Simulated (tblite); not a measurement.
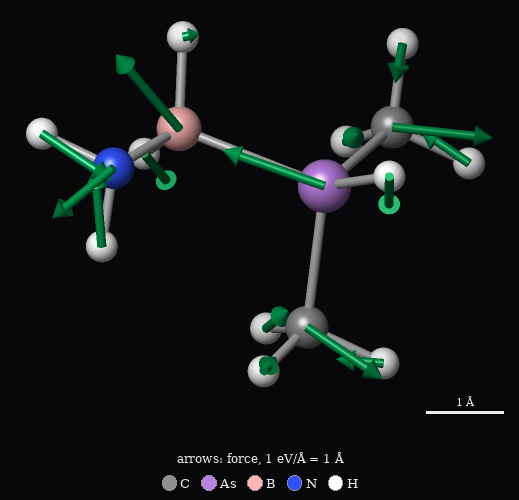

Starting geometry of C2H11AsBN with the computed forces as green arrows. The picture is a ball-and-stick view, seen at a tilt.

All numbers below come from GFN2-xTB geometry optimisation, gas phase in tblite 0.8.0. 

### Is this structure relaxed? If not, where do the atoms go?

It isn't relaxed: the largest force vector, on the B atom, is 1.61 eV/Å. The final displacements have little in common with the starting forces (cosine between the two patterns 0.17). Over 215 geometry steps the energy falls by 149.6 kJ/mol. The atom that moves furthest after the best rigid fit is an H atom (1.83 Å). Largest moves by element: H 1.83 Å, B 1.40 Å, As 0.83 Å, N 0.77 Å, C 0.67 Å. Among the contacts that change: As–B 2.053 → 3.979 Å, B–N 1.539 → 1.379 Å, As–H 1.572 → 1.512 Å, H–N 1.047 → 1.008 Å. Bonds break: As–B (2.05 → 3.98 Å). Bond angles that change, for instance: C–As–H 113.4° → 94.4°, B–N–H 107.1° → 123.5°, H–B–H 109.5° → 121.8°. The run took 1.9 s on 1 thread of Arm Neoverse N1 (shared host).
